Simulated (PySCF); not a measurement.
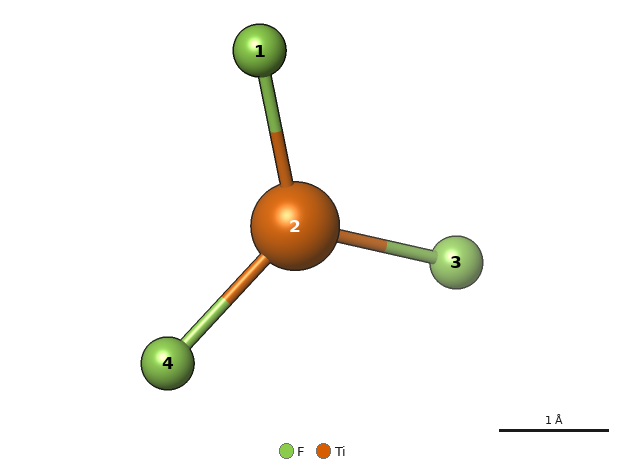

Orthographic view. Depth is shown by fading: the farther an atom, the more it takes the colour of the background. The species is neutral and a spin doublet. The computed structure is the end point of a PBE0-D3(BJ)/def2-SVP optimisation. No frequency run is at hand to confirm it as a minimum. Other spin states may lie lower.

Give the geometry as a Z-matrix, atoms in numerical order, with these reference atoms: 2 to 1; 3 to 2, 1; 4 to 2, 1, 3.

```
F  
Ti   1   1.754
F    2   1.755   1   119.9
F    2   1.754   1   119.5   3  -179.0
```

Time and hardware: the PBE0-D3(BJ)/def2-SVP geometry optimisation behind this (4 atoms in its input) took 58 s (wall time) on one thread of AMD EPYC 9R45, with a peak memory of 0.32 GiB. The host was shared with other jobs.
